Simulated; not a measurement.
# States layer by layer in CO/Pt(100)

The density of states of CO/Pt(100), projected onto the atoms of each layer (PBE, 6 × 6 k-points in the plane). Symbols along the top name the layers, the dashed line is the Fermi level. The brightest or darkest 1 % of values share one colour.

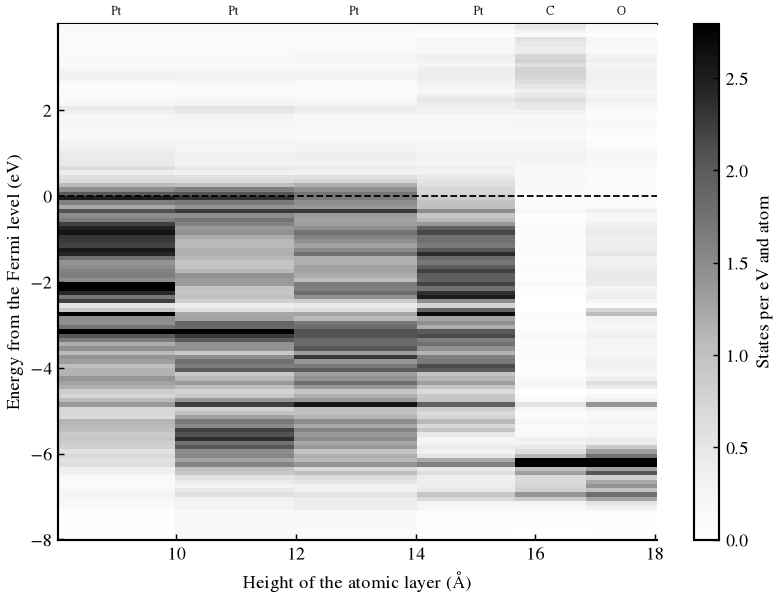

The filled O states in this window gather around −6.4 eV: 55 % of them lie within 0.75 eV of it. Within 1 eV of the Fermi level the Pt layer at 9.0 Å has the most states, 1.42 per eV and atom, and the C layer at 16.3 Å the fewest, 0.15. There is one CO to 15.4 Å² of surface. CO sits on the upper face alone, in hollows; whether it would rather sit elsewhere isn't told here. The lower face is bare. Spin–orbit coupling is left out.

Values given without a source come from calculations.

Cost of the run (relaxation of atoms and DOS, PBE, Pt8CO, 20 atoms, k-mesh 6×6×1, cutoff 420 eV): 5.7 min of wall time on 4 threads of Arm Neoverse V1, shared host.
